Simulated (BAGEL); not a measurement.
# AlHF (SMILES [F][AlH]): UHF/cc-pVTZ (density fitting with qzvpp-jkfit)

Aim: the vertical ionisation energy of AlHF at UHF/cc-pVTZ (density fitting with qzvpp-jkfit), from 2 runs. 

The results are computed with BAGEL 1.2.2.

2 further runs of the same task are left out: 2 set aside as unsound or not needed.

## (1) Starting point

AlHF has 3 atoms, charge 0, and is taken as a doublet. As SMILES, `[F][AlH]`. Geometry: relaxed at PBE0-D4/def2-TZVP.

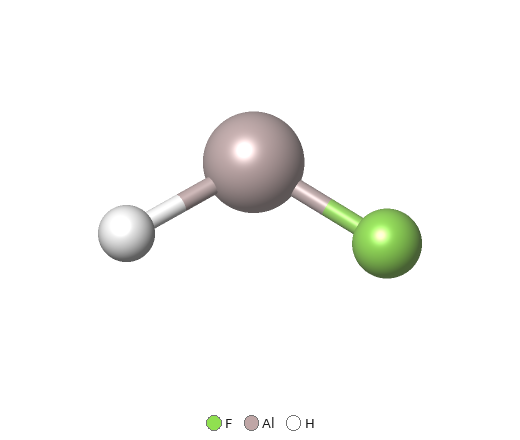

Viewed from a chosen angle; fluorine green, aluminium light grey, hydrogen white.

## (2) A single-point energy at UHF/cc-pVTZ (density fitting with qzvpp-jkfit)

Input file calc.json:

```json
{ "bagel": [

{
  "title": "molecule",
  "basis": "cc-pvtz.json",
  "df_basis": "qzvpp-jkfit",
  "angstrom": true,
  "geometry": [
    { "atom": "F", "xyz": [    0.907100,    0.893200,    0.585600 ] },
    { "atom": "Al", "xyz": [   -0.432500,    0.318000,   -0.199500 ] },
    { "atom": "H", "xyz": [   -0.485400,   -1.276100,   -0.399300 ] }
  ]
},
{
  "title": "uhf",
  "nopen": 1
},
{
  "title": "print",
  "file": "orbitals.molden",
  "orbitals": true
}

]}
```

The basis set cc-pVTZ is read from a file made from the Basis Set Exchange's data (not shown).

Started as:

```console
$ BAGEL_NUM_THREADS=1 BAGEL calc.json > calc.out
```

The log of the run:

```text
* using 1 threads per process

  ===============================================================
  ===============================================================

  *** Geometry ***

  { "atom" : "F", "xyz" : [      1.714171,      1.687903,      1.106624 ] },
  { "atom" : "Al", "xyz" : [     -0.817307,      0.600933,     -0.377000 ] },
  { "atom" : "H", "xyz" : [     -0.917273,     -2.411480,     -0.754568 ] },

  Number of auxiliary basis functions:      223

  Since a DF basis is specified, we compute 2- and 3-index integrals:
    o Being stored without compression. Storage requirement is 0.011 GB

  Number of basis functions:       78
  Number of electrons      :       23

    * METHOD: MOLECULE                             0.04

  *** Open-shell HF ***

  === Nuclear Repulsion ===
    43.3969464936

      * DIIS with orbital gradients will be used.

  === UHF iteration (cc-pvtz.json) ===
      0       -341.80629771          0.04562340           0.02
      1       -341.91020762          0.03786379           0.02
      2       -341.97058384          0.02389046           0.02
      3       -342.02102032          0.00156330           0.02
      4       -342.02196247          0.00057120           0.02
      5       -342.02218603          0.00018080           0.02
      6       -342.02222990          0.00004962           0.02
      7       -342.02223790          0.00002316           0.02
      8       -342.02224002          0.00000784           0.02
      9       -342.02224010          0.00000292           0.02
     10       -342.02224011          0.00000131           0.02
     11       -342.02224011          0.00000049           0.02
     12       -342.02224011          0.00000016           0.02
     13       -342.02224011          0.00000009           0.02
     14       -342.02224011          0.00000006           0.02
     15       -342.02224011          0.00000002           0.02
     16       -342.02224011          0.00000001           0.02
    * SCF iteration converged.

    * S^2 (UHF) is 0.7575

    * Permanent dipole moment:
           (    0.592844,     0.050772,     0.325558) a.u.

    * METHOD: UHF                                  0.38

    * METHOD: PRINT                                0.01

  ===============================================================
```

Run time: 0.73 s. Hardware: 1 thread of Intel Xeon 6975P-C (Granite Rapids), shared host; peak memory 0.08 GiB.

## (3) The singlet cation

Input file hf.json:

```json
{ "bagel" : [

{
  "title" : "molecule",
  "basis" : "cc-pvtz.json",
  "df_basis" : "qzvpp-jkfit",
  "angstrom" : true,
  "geometry" : [
    { "atom" : "F", "xyz" : [       0.907100,       0.893200,       0.585600 ] },
    { "atom" : "Al", "xyz" : [      -0.432500,       0.318000,      -0.199500 ] },
    { "atom" : "H", "xyz" : [      -0.485400,      -1.276100,      -0.399300 ] }
  ]
},

{
  "title" : "hf",
  "charge" : 1
},

{
  "title" : "print",
  "file" : "orbitals.molden",
  "orbitals" : true
}

]}
```

The basis set cc-pVTZ is read from a file made from the Basis Set Exchange's data (not shown).

Started as:

```console
$ BAGEL_NUM_THREADS=1 BAGEL hf.json > hf.out
```

The log of the run:

```text
* using 1 threads per process

  ===============================================================
  ===============================================================

  *** Geometry ***

  { "atom" : "F", "xyz" : [      1.714171,      1.687903,      1.106624 ] },
  { "atom" : "Al", "xyz" : [     -0.817307,      0.600933,     -0.377000 ] },
  { "atom" : "H", "xyz" : [     -0.917273,     -2.411480,     -0.754568 ] },

  Number of auxiliary basis functions:      223

  Since a DF basis is specified, we compute 2- and 3-index integrals:
    o Being stored without compression. Storage requirement is 0.011 GB

  Number of basis functions:       78
  Number of electrons      :       23

    * METHOD: MOLECULE                             0.04

  *** RHF ***

  === Nuclear Repulsion ===
    43.3969464936

      * DIIS with orbital gradients will be used.

  === RHF iteration (cc-pvtz.json) ===
      0       -341.50209343          0.02432481           0.01
      1       -341.59198481          0.02082533           0.01
      2       -341.71134707          0.00130767           0.01
      3       -341.71224164          0.00025992           0.01
      4       -341.71227447          0.00004882           0.01
      5       -341.71227591          0.00001303           0.01
      6       -341.71227605          0.00000468           0.01
      7       -341.71227607          0.00000147           0.01
      8       -341.71227607          0.00000034           0.01
      9       -341.71227607          0.00000008           0.01
     10       -341.71227607          0.00000003           0.01
     11       -341.71227607          0.00000001           0.01
    * SCF iteration converged.

    * Permanent dipole moment:
           (    2.231708,     0.068207,     1.212330) a.u.

    * METHOD: HF                                   0.15

    * METHOD: PRINT                                0.01

  ===============================================================
```

It took 0.5 s on 1 thread of Intel Xeon 6975P-C (Granite Rapids), shared host; peak memory 0.14 GiB.

## (4) Summary of results

Level: UHF/cc-pVTZ (density fitting with qzvpp-jkfit).

| quantity | value |
| --- | --- |
| doublet AlHF: total energy | -342.02224 Eh |
| doublet AlHF: dipole moment | 1.72 D |
| doublet AlHF: ⟨S²⟩ | 0.757 |
| singlet cation: total energy | -341.71228 Eh |
| singlet cation: HOMO energy | -20.43 eV |
| singlet cation: LUMO energy | -7.98 eV |
| singlet cation: HOMO–LUMO gap | 12.45 eV |
| vertical ionisation energy (to the singlet cation) | 8.435 eV |

The vertical ionisation energy comes to 8.43 eV (814 kJ/mol). Only the singlet of the ionised species was computed; a triplet could lie lower.
